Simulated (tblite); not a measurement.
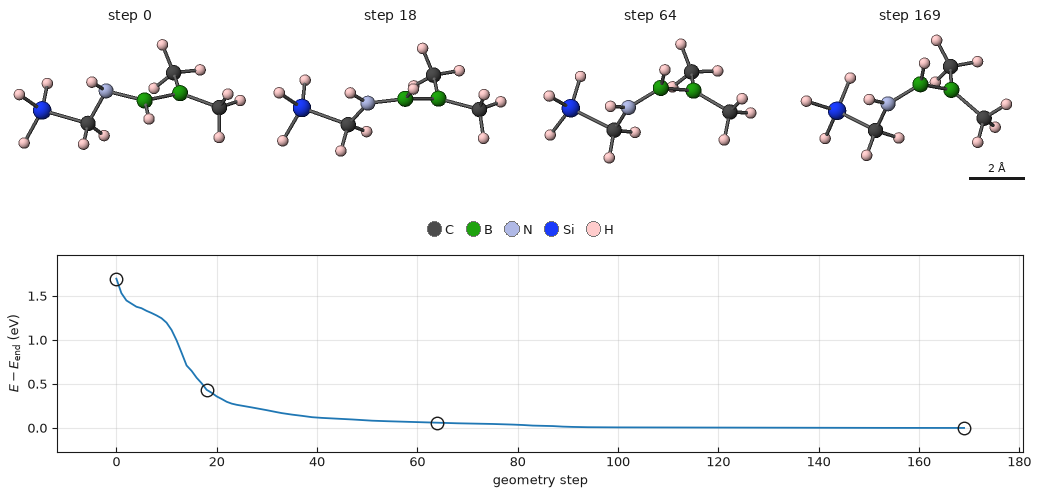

Frames of a relaxation of C₃H₁₃B₂NSi, marked on the history of the run. A ball-and-stick model, seen from a free direction.

Computed with GFN2-xTB geometry optimisation, gas phase in tblite. 

Question: Describe the path.

Answer: After 169 geometry steps the energy has fallen by 1.697 eV. An H atom moves most after the best rigid fit: 2.05 Å. Largest moves by element: H 2.05 Å, N 0.83 Å, C 0.74 Å, B 0.64 Å, Si 0.56 Å. Some distances before and after: B–N 1.527 → 1.384 Å, H–N 1.055 → 1.010 Å, C–Si 1.877 → 1.910 Å, C–H 1.116 → 1.088 Å. Bond angles that change, for instance: B–N–C 110.1° → 126.5°, B–N–H 105.9° → 121.9°, N–B–H 120.2° → 114.7°. Among other motions, groups turn about B–B by about 90°, B–C by about 30°, B–C by about 25°. From step 0 to 18: an H atom moves most (1.14 Å), energy −1.263 eV. From step 18 to 64: an H atom moves most (0.76 Å), energy −0.375 eV. From step 64 to 169: an H atom moves most (0.86 Å), energy −0.058 eV.

Run time: a run of the GFN2-xTB geometry optimisation behind this (20 atoms in its input) took 3 s of wall time on one thread of Intel Xeon at 2.7 GHz, with a peak memory of 0.18 GiB. The host was shared with other jobs.
